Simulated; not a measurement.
**CH7Si: molecular dynamics (part 1 of 5)**

The run: molecular dynamics of CH7Si, multiplicity 2. Method and program: UKS r2SCAN-D4/def2-SVP.

It belongs to a series of runs on one base structure; here: dynamics from the highest image of the converged band. Figures and captions count atoms from 1; the log counts them from 0 in places.

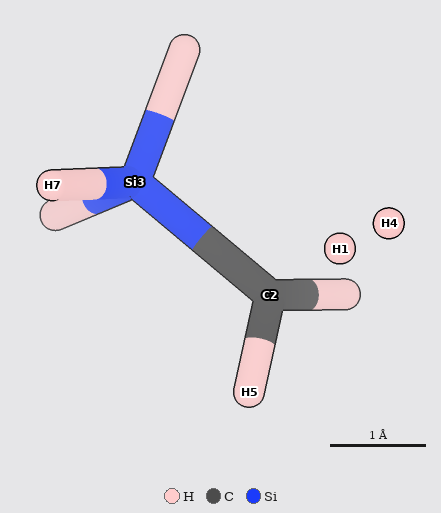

*The starting structure (stick view, seen at a tilt; atoms are numbered from 1 in the order of the input).*

### Results in brief

- outcome: finished
- mean temperature over the second half: 353 K
- trajectory: 200 steps, 100 fs
- ensemble: nve
- temperature in the input: 300.0 K
- time step: 0.5 fs
- potential energy (last step): −9021.0166 eV
- mean-field energy (last step): −9020.9923 eV
- ⟨S²⟩ (last step): 0.750
- largest force (length of the vector) (last step): 1.839 eV/Å
- hardware: 2 threads of Intel Xeon @ 2.50GHz (Skylake/Cascade Lake), 16 GiB of memory available, shared host
- wall time: 6.4 min (CPU time 12 min)
- peak memory: 0.19 GiB

So short a trajectory is not equilibrated.

### Input file
```yaml
crystal:
  periodic: [false, false, false]
  atoms:
    - { symbol: H, position_ang: [-0.929048, -0.263958, 1.207007] }
    - { symbol: C, position_ang: [-0.366403, -0.756685, 0.00226] }
    - { symbol: Si, position_ang: [0.715023, 0.630255, -0.624379] }
    - { symbol: H, position_ang: [-1.318307, -0.00762, 1.986567] }
    - { symbol: H, position_ang: [-1.281536, -0.992444, -0.557875] }
    - { symbol: H, position_ang: [0.12857, -1.662048, 0.379832] }
    - { symbol: H, position_ang: [-0.118671, 1.829919, -0.933739] }
    - { symbol: H, position_ang: [1.728512, 0.994345, 0.410565] }
    - { symbol: H, position_ang: [1.441859, 0.228337, -1.870236] }
magnetization:
  spin_polarized: true
  initial_magnetization: 1
basis:
  gaussian: { orbitals: def2-SVP }
hamiltonian:
  xc: r2scan
  dispersion: d4
md:
  timestep: 0.5
  n_steps: 200
  ensemble: nve
  temperature: 300.0
  initial_velocities: maxwell_boltzmann
  seed: 6853
```

Run as:
```bash
dft run input.yaml --threads 2 --pin off --max-ram 3072MiB --backend cpu --events-out ev --progress --plain --runs-dir out
```

### The program's output
```
Engine: dft, x86_64-unknown-linux-gnu
Functional definition: r2SCAN
  parameter k0 = 0.174
  parameter k1 = 0.065
  parameter a1 = 4.9479
  exchange = r2scan_x(k0 = k0, k1 = k1, a1 = a1)
  correlation = r2scan_c
760 factors; their error is unknown
mean field evaluation 1: about -9016.9448 eV, gradient 2.7e1 eV
mean field evaluation 2: about -9012.1098 eV, gradient 3.8e1 eV
mean field evaluation 4: about -9020.9859 eV, gradient 8.3e-1 eV
mean field evaluation 8: about -9020.9919 eV, gradient 1.7e-2 eV
mean field evaluation 16: about -9020.9477 eV, gradient 8.3e-5 eV
mean field -9020.94766138 eV, -331.5137119378 hartree, gradient 8.3e-5 eV, S^2 0.761182; 0 other end points of the search recorded, 0 dependent functions left out
the calculation of the forces begins
reference -9020.94767283 eV, -331.5137123586 hartree; 14, 13 occupied and 53, 54 virtual orbitals, 760 factors
md step     0: t =     0.00 fs  T =   300.0 K  F+E_penalty+E_count = -9020.98034391 eV  E_kin = 0.271446 eV  conserved = -9020.70889792 eV  (28 SCF iters)
these checks for a lower state are left out or cut short: starts, cluster_reference, orbital_swaps, neighbouring_geometries, increment
760 factors; their error is unknown
mean field -9020.94453473 eV, -331.5135970356 hartree, gradient 2.6e-5 eV, S^2 0.761227; 0 other end points of the search recorded, 0 dependent functions left out
the calculation of the forces begins
reference -9020.94454620 eV, -331.5135974569 hartree; 14, 13 occupied and 53, 54 virtual orbitals, 760 factors
md step     1: t =     0.50 fs  T =   296.6 K  F+E_penalty+E_count = -9020.97725194 eV  E_kin = 0.268380 eV  conserved = -9020.70887178 eV  (32 SCF iters)
[... from here on the SCF iterations and repeated set-up lines of each step are left out, up to the last step ...]
md step     2: t =     1.00 fs  T =   287.2 K  F+E_penalty+E_count = -9020.96869477 eV  E_kin = 0.259901 eV  conserved = -9020.70879356 eV  (32 SCF iters)
md step     3: t =     1.50 fs  T =   273.3 K  F+E_penalty+E_count = -9020.95592206 eV  E_kin = 0.247243 eV  conserved = -9020.70867923 eV  (33 SCF iters)
md step     4: t =     2.00 fs  T =   256.6 K  F+E_penalty+E_count = -9020.94074661 eV  E_kin = 0.232194 eV  conserved = -9020.70855256 eV  (33 SCF iters)
md step     5: t =     2.50 fs  T =   239.5 K  F+E_penalty+E_count = -9020.92517282 eV  E_kin = 0.216734 eV  conserved = -9020.70843850 eV  (33 SCF iters)
md step     6: t =     3.00 fs  T =   224.0 K  F+E_penalty+E_count = -9020.91100549 eV  E_kin = 0.202648 eV  conserved = -9020.70835798 eV  (33 SCF iters)
md step     7: t =     3.50 fs  T =   211.3 K  F+E_penalty+E_count = -9020.89952208 eV  E_kin = 0.191199 eV  conserved = -9020.70832315 eV  (32 SCF iters)
md step     8: t =     4.00 fs  T =   202.2 K  F+E_penalty+E_count = -9020.89128090 eV  E_kin = 0.182946 eV  conserved = -9020.70833497 eV  (33 SCF iters)
md step     9: t =     4.50 fs  T =   196.4 K  F+E_penalty+E_count = -9020.88610603 eV  E_kin = 0.177723 eV  conserved = -9020.70838302 eV  (33 SCF iters)
md step    10: t =     5.00 fs  T =   193.2 K  F+E_penalty+E_count = -9020.88325015 eV  E_kin = 0.174802 eV  conserved = -9020.70844845 eV  (33 SCF iters)
md step    11: t =     5.50 fs  T =   191.4 K  F+E_penalty+E_count = -9020.88169073 eV  E_kin = 0.173182 eV  conserved = -9020.70850885 eV  (33 SCF iters)
md step    12: t =     6.00 fs  T =   190.0 K  F+E_penalty+E_count = -9020.88048017 eV  E_kin = 0.171935 eV  conserved = -9020.70854468 eV  (33 SCF iters)
md step    13: t =     6.50 fs  T =   188.4 K  F+E_penalty+E_count = -9020.87905281 eV  E_kin = 0.170508 eV  conserved = -9020.70854497 eV  (32 SCF iters)
md step    14: t =     7.00 fs  T =   186.7 K  F+E_penalty+E_count = -9020.87740251 eV  E_kin = 0.168892 eV  conserved = -9020.70851044 eV  (32 SCF iters)
md step    15: t =     7.50 fs  T =   185.3 K  F+E_penalty+E_count = -9020.87608249 eV  E_kin = 0.167630 eV  conserved = -9020.70845249 eV  (33 SCF iters)
md step    16: t =     8.00 fs  T =   185.3 K  F+E_penalty+E_count = -9020.87603852 eV  E_kin = 0.167646 eV  conserved = -9020.70839244 eV  (33 SCF iters)
md step    17: t =     8.50 fs  T =   187.8 K  F+E_penalty+E_count = -9020.87831328 eV  E_kin = 0.169960 eV  conserved = -9020.70835280 eV  (29 SCF iters)
md step    18: t =     9.00 fs  T =   193.8 K  F+E_penalty+E_count = -9020.88369720 eV  E_kin = 0.175337 eV  conserved = -9020.70836041 eV  (33 SCF iters)
md step    19: t =     9.50 fs  T =   203.3 K  F+E_penalty+E_count = -9020.89234939 eV  E_kin = 0.183907 eV  conserved = -9020.70844212 eV  (35 SCF iters)
md step    20: t =    10.00 fs  T =   215.3 K  F+E_penalty+E_count = -9020.90341947 eV  E_kin = 0.194795 eV  conserved = -9020.70862485 eV  (33 SCF iters)
md step    21: t =    10.50 fs  T =   227.4 K  F+E_penalty+E_count = -9020.91471286 eV  E_kin = 0.205797 eV  conserved = -9020.70891550 eV  (32 SCF iters)
md step    22: t =    11.00 fs  T =   235.8 K  F+E_penalty+E_count = -9020.92264841 eV  E_kin = 0.213370 eV  conserved = -9020.70927866 eV  (31 SCF iters)
md step    23: t =    11.50 fs  T =   235.7 K  F+E_penalty+E_count = -9020.92289676 eV  E_kin = 0.213304 eV  conserved = -9020.70959241 eV  (32 SCF iters)
md step    24: t =    12.00 fs  T =   223.8 K  F+E_penalty+E_count = -9020.91220417 eV  E_kin = 0.202542 eV  conserved = -9020.70966234 eV  (32 SCF iters)
md step    25: t =    12.50 fs  T =   201.0 K  F+E_penalty+E_count = -9020.89118364 eV  E_kin = 0.181870 eV  conserved = -9020.70931403 eV  (32 SCF iters)
md step    26: t =    13.00 fs  T =   174.7 K  F+E_penalty+E_count = -9020.86663463 eV  E_kin = 0.158072 eV  conserved = -9020.70856296 eV  (32 SCF iters)
md step    27: t =    13.50 fs  T =   158.2 K  F+E_penalty+E_count = -9020.85088844 eV  E_kin = 0.143130 eV  conserved = -9020.70775887 eV  (32 SCF iters)
md step    28: t =    14.00 fs  T =   164.6 K  F+E_penalty+E_count = -9020.85641539 eV  E_kin = 0.148977 eV  conserved = -9020.70743818 eV  (32 SCF iters)
md step    29: t =    14.50 fs  T =   199.1 K  F+E_penalty+E_count = -9020.88801438 eV  E_kin = 0.180119 eV  conserved = -9020.70789553 eV  (33 SCF iters)
md step    30: t =    15.00 fs  T =   253.9 K  F+E_penalty+E_count = -9020.93863852 eV  E_kin = 0.229739 eV  conserved = -9020.70889960 eV  (32 SCF iters)
md step    31: t =    15.50 fs  T =   312.7 K  F+E_penalty+E_count = -9020.99278707 eV  E_kin = 0.282897 eV  conserved = -9020.70989025 eV  (32 SCF iters)
md step    32: t =    16.00 fs  T =   358.4 K  F+E_penalty+E_count = -9021.03470222 eV  E_kin = 0.324275 eV  conserved = -9020.71042729 eV  (32 SCF iters)
md step    33: t =    16.50 fs  T =   380.9 K  F+E_penalty+E_count = -9021.05509205 eV  E_kin = 0.344677 eV  conserved = -9020.71041512 eV  (32 SCF iters)
md step    34: t =    17.00 fs  T =   379.0 K  F+E_penalty+E_count = -9021.05295746 eV  E_kin = 0.342946 eV  conserved = -9020.71001101 eV  (32 SCF iters)
md step    35: t =    17.50 fs  T =   358.2 K  F+E_penalty+E_count = -9021.03353301 eV  E_kin = 0.324089 eV  conserved = -9020.70944365 eV  (29 SCF iters)
md step    36: t =    18.00 fs  T =   327.2 K  F+E_penalty+E_count = -9021.00494471 eV  E_kin = 0.296052 eV  conserved = -9020.70889254 eV  (31 SCF iters)
md step    37: t =    18.50 fs  T =   295.0 K  F+E_penalty+E_count = -9020.97541256 eV  E_kin = 0.266954 eV  conserved = -9020.70845850 eV  (33 SCF iters)
md step    38: t =    19.00 fs  T =   269.0 K  F+E_penalty+E_count = -9020.95158225 eV  E_kin = 0.243407 eV  conserved = -9020.70817511 eV  (32 SCF iters)
md step    39: t =    19.50 fs  T =   254.0 K  F+E_penalty+E_count = -9020.93788382 eV  E_kin = 0.229851 eV  conserved = -9020.70803288 eV  (31 SCF iters)
md step    40: t =    20.00 fs  T =   252.6 K  F+E_penalty+E_count = -9020.93658023 eV  E_kin = 0.228576 eV  conserved = -9020.70800398 eV  (33 SCF iters)
md step    41: t =    20.50 fs  T =   265.3 K  F+E_penalty+E_count = -9020.94814092 eV  E_kin = 0.240078 eV  conserved = -9020.70806271 eV  (33 SCF iters)
md step    42: t =    21.00 fs  T =   291.1 K  F+E_penalty+E_count = -9020.97161883 eV  E_kin = 0.263418 eV  conserved = -9020.70820107 eV  (33 SCF iters)
md step    43: t =    21.50 fs  T =   327.5 K  F+E_penalty+E_count = -9021.00479399 eV  E_kin = 0.296359 eV  conserved = -9020.70843460 eV  (32 SCF iters)
md step    44: t =    22.00 fs  T =   370.5 K  F+E_penalty+E_count = -9021.04399600 eV  E_kin = 0.335202 eV  conserved = -9020.70879374 eV  (32 SCF iters)
md step    45: t =    22.50 fs  T =   413.8 K  F+E_penalty+E_count = -9021.08373507 eV  E_kin = 0.374433 eV  conserved = -9020.70930200 eV  (32 SCF iters)
md step    46: t =    23.00 fs  T =   449.3 K  F+E_penalty+E_count = -9021.11649579 eV  E_kin = 0.406564 eV  conserved = -9020.70993168 eV  (32 SCF iters)
md step    47: t =    23.50 fs  T =   467.3 K  F+E_penalty+E_count = -9021.13335985 eV  E_kin = 0.422810 eV  conserved = -9020.71055004 eV  (32 SCF iters)
md step    48: t =    24.00 fs  T =   459.0 K  F+E_penalty+E_count = -9021.12622246 eV  E_kin = 0.415342 eV  conserved = -9020.71088043 eV  (31 SCF iters)
md step    49: t =    24.50 fs  T =   421.6 K  F+E_penalty+E_count = -9021.09206307 eV  E_kin = 0.381507 eV  conserved = -9020.71055591 eV  (32 SCF iters)
md step    50: t =    25.00 fs  T =   363.2 K  F+E_penalty+E_count = -9021.03804579 eV  E_kin = 0.328624 eV  conserved = -9020.70942179 eV  (31 SCF iters)
md step    51: t =    25.50 fs  T =   304.2 K  F+E_penalty+E_count = -9020.98313500 eV  E_kin = 0.275260 eV  conserved = -9020.70787521 eV  (31 SCF iters)
md step    52: t =    26.00 fs  T =   270.4 K  F+E_penalty+E_count = -9020.95148712 eV  E_kin = 0.244628 eV  conserved = -9020.70685873 eV  (31 SCF iters)
md step    53: t =    26.50 fs  T =   277.9 K  F+E_penalty+E_count = -9020.95854913 eV  E_kin = 0.251431 eV  conserved = -9020.70711776 eV  (31 SCF iters)
md step    54: t =    27.00 fs  T =   322.7 K  F+E_penalty+E_count = -9021.00040697 eV  E_kin = 0.291954 eV  conserved = -9020.70845283 eV  (28 SCF iters)
md step    55: t =    27.50 fs  T =   383.2 K  F+E_penalty+E_count = -9021.05664470 eV  E_kin = 0.346716 eV  conserved = -9020.70992827 eV  (31 SCF iters)
md step    56: t =    28.00 fs  T =   434.5 K  F+E_penalty+E_count = -9021.10386537 eV  E_kin = 0.393108 eV  conserved = -9020.71075742 eV  (30 SCF iters)
md step    57: t =    28.50 fs  T =   460.7 K  F+E_penalty+E_count = -9021.12763487 eV  E_kin = 0.416850 eV  conserved = -9020.71078499 eV  (31 SCF iters)
md step    58: t =    29.00 fs  T =   458.9 K  F+E_penalty+E_count = -9021.12555616 eV  E_kin = 0.415256 eV  conserved = -9020.71029969 eV  (31 SCF iters)
md step    59: t =    29.50 fs  T =   435.3 K  F+E_penalty+E_count = -9021.10354999 eV  E_kin = 0.393894 eV  conserved = -9020.70965581 eV  (31 SCF iters)
md step    60: t =    30.00 fs  T =   399.6 K  F+E_penalty+E_count = -9021.07064195 eV  E_kin = 0.361563 eV  conserved = -9020.70907877 eV  (32 SCF iters)
md step    61: t =    30.50 fs  T =   361.2 K  F+E_penalty+E_count = -9021.03541646 eV  E_kin = 0.326776 eV  conserved = -9020.70864025 eV  (32 SCF iters)
md step    62: t =    31.00 fs  T =   327.5 K  F+E_penalty+E_count = -9021.00465885 eV  E_kin = 0.296331 eV  conserved = -9020.70832817 eV  (32 SCF iters)
md step    63: t =    31.50 fs  T =   304.2 K  F+E_penalty+E_count = -9020.98332559 eV  E_kin = 0.275213 eV  conserved = -9020.70811210 eV  (32 SCF iters)
md step    64: t =    32.00 fs  T =   295.0 K  F+E_penalty+E_count = -9020.97487320 eV  E_kin = 0.266890 eV  conserved = -9020.70798327 eV  (32 SCF iters)
md step    65: t =    32.50 fs  T =   302.1 K  F+E_penalty+E_count = -9020.98131880 eV  E_kin = 0.273349 eV  conserved = -9020.70796982 eV  (32 SCF iters)
md step    66: t =    33.00 fs  T =   325.7 K  F+E_penalty+E_count = -9021.00281381 eV  E_kin = 0.294688 eV  conserved = -9020.70812555 eV  (31 SCF iters)
md step    67: t =    33.50 fs  T =   362.9 K  F+E_penalty+E_count = -9021.03687175 eV  E_kin = 0.328365 eV  conserved = -9020.70850659 eV  (32 SCF iters)
md step    68: t =    34.00 fs  T =   407.3 K  F+E_penalty+E_count = -9021.07762994 eV  E_kin = 0.368501 eV  conserved = -9020.70912936 eV  (32 SCF iters)
md step    69: t =    34.50 fs  T =   448.5 K  F+E_penalty+E_count = -9021.11575826 eV  E_kin = 0.405831 eV  conserved = -9020.70992770 eV  (32 SCF iters)
md step    70: t =    35.00 fs  T =   474.2 K  F+E_penalty+E_count = -9021.13975072 eV  E_kin = 0.429069 eV  conserved = -9020.71068135 eV  (31 SCF iters)
md step    71: t =    35.50 fs  T =   473.6 K  F+E_penalty+E_count = -9021.13949735 eV  E_kin = 0.428493 eV  conserved = -9020.71100419 eV  (31 SCF iters)
md step    72: t =    36.00 fs  T =   443.7 K  F+E_penalty+E_count = -9021.11203211 eV  E_kin = 0.401512 eV  conserved = -9020.71051999 eV  (27 SCF iters)
md step    73: t =    36.50 fs  T =   395.1 K  F+E_penalty+E_count = -9021.06668830 eV  E_kin = 0.357468 eV  conserved = -9020.70922067 eV  (30 SCF iters)
md step    74: t =    37.00 fs  T =   350.0 K  F+E_penalty+E_count = -9021.02443792 eV  E_kin = 0.316668 eV  conserved = -9020.70776990 eV  (30 SCF iters)
md step    75: t =    37.50 fs  T =   331.9 K  F+E_penalty+E_count = -9021.00753761 eV  E_kin = 0.300331 eV  conserved = -9020.70720690 eV  (31 SCF iters)
md step    76: t =    38.00 fs  T =   349.7 K  F+E_penalty+E_count = -9021.02444580 eV  E_kin = 0.316456 eV  conserved = -9020.70798950 eV  (31 SCF iters)
md step    77: t =    38.50 fs  T =   391.1 K  F+E_penalty+E_count = -9021.06335747 eV  E_kin = 0.353860 eV  conserved = -9020.70949751 eV  (31 SCF iters)
md step    78: t =    39.00 fs  T =   431.4 K  F+E_penalty+E_count = -9021.10103048 eV  E_kin = 0.390338 eV  conserved = -9020.71069232 eV  (30 SCF iters)
md step    79: t =    39.50 fs  T =   449.8 K  F+E_penalty+E_count = -9021.11798877 eV  E_kin = 0.406966 eV  conserved = -9020.71102305 eV  (29 SCF iters)
md step    80: t =    40.00 fs  T =   438.4 K  F+E_penalty+E_count = -9021.10729335 eV  E_kin = 0.396689 eV  conserved = -9020.71060404 eV  (30 SCF iters)
md step    81: t =    40.50 fs  T =   402.1 K  F+E_penalty+E_count = -9021.07362570 eV  E_kin = 0.363783 eV  conserved = -9020.70984265 eV  (31 SCF iters)
md step    82: t =    41.00 fs  T =   352.0 K  F+E_penalty+E_count = -9021.02757806 eV  E_kin = 0.318496 eV  conserved = -9020.70908162 eV  (31 SCF iters)
md step    83: t =    41.50 fs  T =   300.5 K  F+E_penalty+E_count = -9020.98040447 eV  E_kin = 0.271915 eV  conserved = -9020.70848926 eV  (30 SCF iters)
md step    84: t =    42.00 fs  T =   257.6 K  F+E_penalty+E_count = -9020.94119549 eV  E_kin = 0.233095 eV  conserved = -9020.70810023 eV  (31 SCF iters)
md step    85: t =    42.50 fs  T =   230.1 K  F+E_penalty+E_count = -9020.91606962 eV  E_kin = 0.208173 eV  conserved = -9020.70789625 eV  (32 SCF iters)
md step    86: t =    43.00 fs  T =   221.5 K  F+E_penalty+E_count = -9020.90826764 eV  E_kin = 0.200407 eV  conserved = -9020.70786059 eV  (32 SCF iters)
md step    87: t =    43.50 fs  T =   232.5 K  F+E_penalty+E_count = -9020.91832544 eV  E_kin = 0.210327 eV  conserved = -9020.70799836 eV  (32 SCF iters)
md step    88: t =    44.00 fs  T =   260.5 K  F+E_penalty+E_count = -9020.94399609 eV  E_kin = 0.235666 eV  conserved = -9020.70833038 eV  (32 SCF iters)
md step    89: t =    44.50 fs  T =   299.6 K  F+E_penalty+E_count = -9020.97999262 eV  E_kin = 0.271118 eV  conserved = -9020.70887418 eV  (31 SCF iters)
md step    90: t =    45.00 fs  T =   340.7 K  F+E_penalty+E_count = -9021.01788968 eV  E_kin = 0.308291 eV  conserved = -9020.70959879 eV  (28 SCF iters)
md step    91: t =    45.50 fs  T =   371.8 K  F+E_penalty+E_count = -9021.04680415 eV  E_kin = 0.336424 eV  conserved = -9020.71038039 eV  (31 SCF iters)
md step    92: t =    46.00 fs  T =   380.9 K  F+E_penalty+E_count = -9021.05560782 eV  E_kin = 0.344674 eV  conserved = -9020.71093390 eV  (31 SCF iters)
md step    93: t =    46.50 fs  T =   360.8 K  F+E_penalty+E_count = -9021.03732129 eV  E_kin = 0.326435 eV  conserved = -9020.71088658 eV  (31 SCF iters)
md step    94: t =    47.00 fs  T =   314.6 K  F+E_penalty+E_count = -9020.99464032 eV  E_kin = 0.284659 eV  conserved = -9020.70998131 eV  (31 SCF iters)
md step    95: t =    47.50 fs  T =   259.3 K  F+E_penalty+E_count = -9020.94308056 eV  E_kin = 0.234603 eV  conserved = -9020.70847741 eV  (31 SCF iters)
md step    96: t =    48.00 fs  T =   220.1 K  F+E_penalty+E_count = -9020.90637352 eV  E_kin = 0.199122 eV  conserved = -9020.70725186 eV  (30 SCF iters)
md step    97: t =    48.50 fs  T =   216.7 K  F+E_penalty+E_count = -9020.90327240 eV  E_kin = 0.196083 eV  conserved = -9020.70718916 eV  (31 SCF iters)
md step    98: t =    49.00 fs  T =   250.4 K  F+E_penalty+E_count = -9020.93484092 eV  E_kin = 0.226542 eV  conserved = -9020.70829847 eV  (31 SCF iters)
md step    99: t =    49.50 fs  T =   303.5 K  F+E_penalty+E_count = -9020.98430903 eV  E_kin = 0.274602 eV  conserved = -9020.70970733 eV  (30 SCF iters)
md step   100: t =    50.00 fs  T =   352.6 K  F+E_penalty+E_count = -9021.02957973 eV  E_kin = 0.319031 eV  conserved = -9020.71054850 eV  (31 SCF iters)
md step   101: t =    50.50 fs  T =   382.0 K  F+E_penalty+E_count = -9021.05620036 eV  E_kin = 0.345600 eV  conserved = -9020.71060041 eV  (31 SCF iters)
md step   102: t =    51.00 fs  T =   388.2 K  F+E_penalty+E_count = -9021.06140026 eV  E_kin = 0.351239 eV  conserved = -9020.71016123 eV  (30 SCF iters)
md step   103: t =    51.50 fs  T =   376.6 K  F+E_penalty+E_count = -9021.05033807 eV  E_kin = 0.340729 eV  conserved = -9020.70960859 eV  (31 SCF iters)
md step   104: t =    52.00 fs  T =   355.3 K  F+E_penalty+E_count = -9021.03060668 eV  E_kin = 0.321451 eV  conserved = -9020.70915549 eV  (31 SCF iters)
md step   105: t =    52.50 fs  T =   331.6 K  F+E_penalty+E_count = -9021.00886238 eV  E_kin = 0.300028 eV  conserved = -9020.70883474 eV  (31 SCF iters)
md step   106: t =    53.00 fs  T =   311.0 K  F+E_penalty+E_count = -9020.99003352 eV  E_kin = 0.281430 eV  conserved = -9020.70860309 eV  (31 SCF iters)
md step   107: t =    53.50 fs  T =   297.7 K  F+E_penalty+E_count = -9020.97776569 eV  E_kin = 0.269341 eV  conserved = -9020.70842509 eV  (31 SCF iters)
md step   108: t =    54.00 fs  T =   294.6 K  F+E_penalty+E_count = -9020.97483470 eV  E_kin = 0.266523 eV  conserved = -9020.70831152 eV  (32 SCF iters)
```
